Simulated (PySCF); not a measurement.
# Core-level calculation, with input and output: CF4

CF4, SMILES FC(F)(F)F, computed with delta-SCF UKS CAM-B3LYP, pcX-2 on the ionised atom, pcseg-1 elsewhere, spin-free X2C (PySCF 2.14.0).

Figures and captions count atoms from 1; the log counts them from 0 in places.

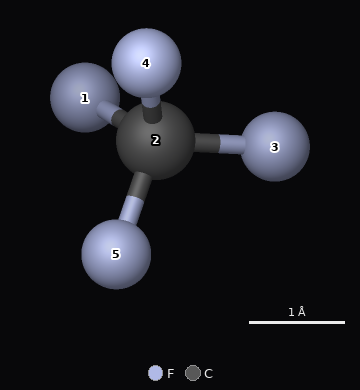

**Figure 1.** The input geometry (ball-and-stick view, seen at a tilt; atoms are numbered from 1 in the order of the input).

## Summary

| quantity | value |
| --- | --- |
| outcome | converged |
| hardware | 1 CPU thread, shared host |
| wall time | 9.5 s |
| peak memory | 0.41 GiB |

## The input
```
{"job": {"kind": "xps", "xc": "CAM-B3LYP"}, "charge": 0, "multiplicity": 1}
F      0.395217     1.098342    -0.607495
C      0.006781    -0.006829    -0.007546
F     -0.505313    -0.831577    -0.895570
F      1.039348    -0.576436     0.573918
F     -0.902453     0.282530     0.898792
```

The first line tells a small driver script what to run in PySCF; the rest is the geometry in Å.

Run as:
```bash
OMP_NUM_THREADS=1 python <driver script> task.json out
```

## Log
```
ground state, core basis on atom 0 (F), 101 functions
  cycle   1  E = -437.53371318  |g| = 1.05e+00
  cycle   2  E = -437.47217313  |g| = 1.31e+00
  cycle   3  E = -437.72456987  |g| = 4.99e-02
  cycle   4  E = -437.72491880  |g| = 1.72e-02
  cycle   5  E = -437.72495812  |g| = 5.12e-03
  cycle   6  E = -437.72496182  |g| = 1.45e-03
  cycle   7  E = -437.72496237  |g| = 1.40e-04
  E(ground) = -437.72502273 Eh
hole in F 1s of atom 0
  cycle   1  E = -411.30306170  |g| = 2.59e+00
  cycle   2  E = -411.49208308  |g| = 1.92e+00
  cycle   3  E = -412.15083501  |g| = 2.87e-01
  cycle   4  E = -412.16256642  |g| = 1.73e-01
  cycle   5  E = -412.17153165  |g| = 1.20e-02
  cycle   6  E = -412.17158046  |g| = 3.23e-03
  cycle   7  E = -412.17158444  |g| = 5.51e-04
  cycle   8  E = -412.17158501  |g| = 1.16e-04
  E(ion) = -412.17169647 Eh   <S^2> = 0.7547   hole on atom = 1.000   binding energy = 695.341 eV
ground state, core basis on atom 1 (C), 101 functions
  cycle   1  E = -437.68881348  |g| = 8.17e-02
  cycle   2  E = -437.68857600  |g| = 8.22e-02
  cycle   3  E = -437.68957141  |g| = 8.46e-03
  cycle   4  E = -437.68957985  |g| = 1.96e-03
  cycle   5  E = -437.68958087  |g| = 4.64e-04
  E(ground) = -437.68966180 Eh
hole in C 1s of atom 1
  cycle   1  E = -426.10070138  |g| = 1.50e+00
  cycle   2  E = -425.68546602  |g| = 1.80e+00
  cycle   3  E = -426.55101880  |g| = 3.78e-01
  cycle   4  E = -426.59150534  |g| = 8.63e-02
  cycle   5  E = -426.59364885  |g| = 1.10e-02
  cycle   6  E = -426.59371682  |g| = 2.98e-03
  cycle   7  E = -426.59373174  |g| = 1.18e-03
  cycle   8  E = -426.59373364  |g| = 8.74e-04
  cycle   9  E = -426.59373393  |g| = 1.04e-04
  E(ion) = -426.59380230 Eh   <S^2> = 0.7620   hole on atom = 1.000   binding energy = 301.934 eV
```

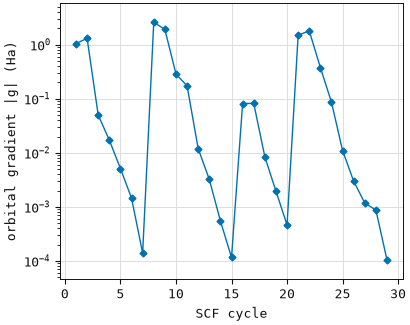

**Figure 2.** Convergence of the self-consistent field: orbital gradient |g| against the SCF cycle. All cycles printed in the log are drawn one after another.

Hardware used: one thread of Arm Neoverse N1. The machine was shared with other jobs.
